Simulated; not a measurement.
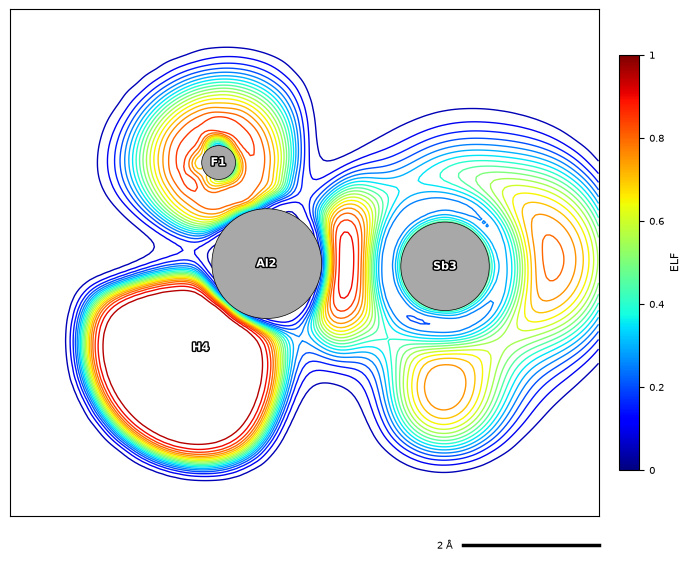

*AlFH3Sb (SMILES [F][AlH][SbH2]). ELF on the plane of atoms F1, Al2 and H4. Grey discs cover the atomic cores.*

Geometry: PBE0-D4/def2-TZVP; core potentials replace the inner electrons of Sb.

Level of theory: RKS PBE0-D4/def2-TZVPP.

```yaml
atoms:
  - { symbol: F, position_ang: [-1.1146, -1.6324, 1.2623] }
  - { symbol: Al, position_ang: [-0.3361, -1.0393, -0.0698] }
  - { symbol: Sb, position_ang: [1.2799, 1.0037, 0.3348] }
  - { symbol: H, position_ang: [-0.5948, -1.8007, -1.4317] }
  - { symbol: H, position_ang: [0.8421, 1.5920, -1.2099] }
  - { symbol: H, position_ang: [-0.0344, 1.8129, 1.0681] }
```

Question: Read the bonding off the picture.

Answer:
- The plane passes through F, Al, Sb and H nuclei.
- Al–F (1.65 Å): the ELF peaks at about 0.85 in the valence shell of F, 0.5 Å from its nucleus, and is about 0.30 at the midpoint.
- Al–Sb (2.64 Å): the ELF peaks at about 0.95 between the atoms; a shared electron pair.
- Al–H (1.58 Å): the ELF climbs to about 1 towards the hydrogen.
- The ELF also peaks beside Sb3 and F1, away from the bonds: lone-pair regions.

Run time: a run of the PBE0-D4/def2-TZVPP single point behind this (6 atoms in its input) took 3.8 s on 2 threads of Intel Xeon Platinum 8259CL. The command was `dft run in.yaml --threads 2 --pin off --events-out ev --progress --plain --max-ram 4352MiB`. The host was shared with other jobs. The program was a development build.
